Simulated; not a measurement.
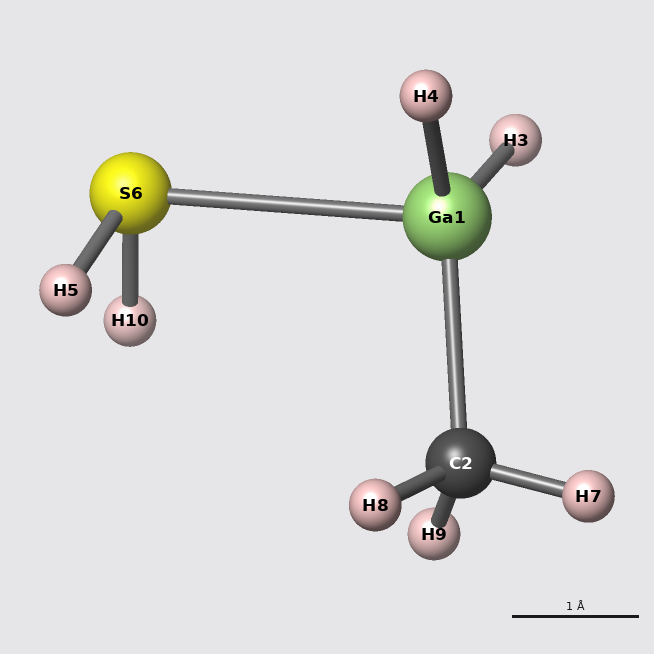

The atoms are numbered. The geometry was computed by an optimisation with PBE0-D4/def2-TZVP.

### How are the neighbours of atom 2 arranged?

C2 has 4 neighbours (Ga1 at 1.98, H7 at 1.09, H8 at 1.09, H9 at 1.09 Å); the arrangement is tetrahedral.

### Describe the coordination of atom 6.

S6 has 3 neighbours (Ga1 at 2.62, H5 at 1.34, H10 at 1.34 Å); the arrangement is trigonal pyramidal.

Timing: the PBE0-D4/def2-TZVP run behind this (10 atoms in its input) needed 48 s on 4 threads of Arm Neoverse V2. The host was shared, and the program was a development build.
